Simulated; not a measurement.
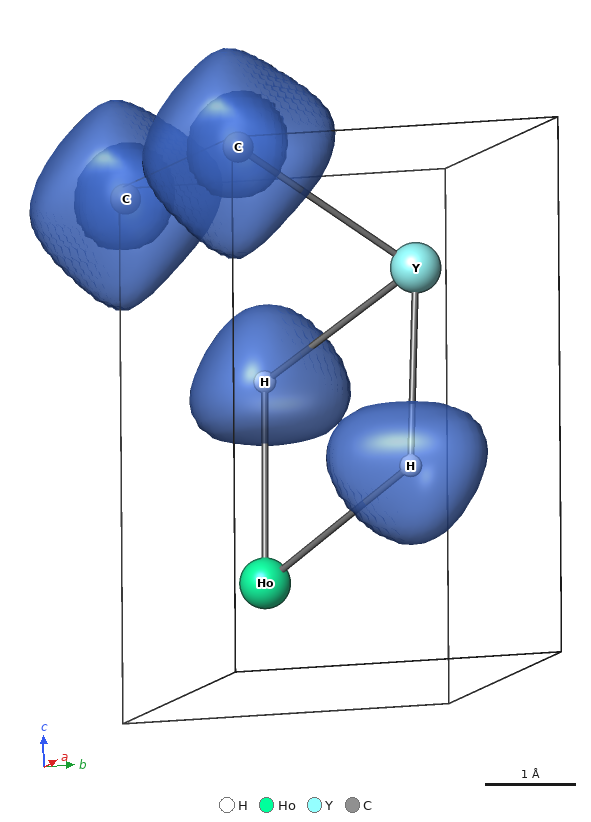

Figure 1: YHoH2C (distorted or defective cell). Isosurface of the electron localisation function at 0.75 (blue), seen at an oblique angle. Only the valence region is drawn (cores and ρ < 0.01 e/Å³ removed). Sticks mark near contacts.

Computed pressure about −7 GPa in this cell; the SCF solution may not be the lowest one; no Hubbard U on the f states.

Computed with DFT, PAW plane waves, r2SCAN, spin-orbit.

In a PAW calculation such maps are meaningful between the atoms, not at the nuclei.

Q: Describe the localisation domains.

A: The ELF exceeds this value in two regions around hydrogen nuclei and one region wrapped around C (its valence shell), counted in one cell of 5 atoms. Any copies at cell faces, edges or corners count once. Along the contacts the grid gives the following. Y–H (2.25 Å): the ELF climbs to about 1 towards the hydrogen. Ho–H (2.28 Å): the ELF climbs to about 1 towards the hydrogen.

The run behind this (5 atoms in its input) took 2.1 min of wall time on 2 threads of Intel Xeon Platinum 8488C (Sapphire Rapids), with a peak memory of 1.4 GiB. The host was shared with other jobs. The program was a development build.
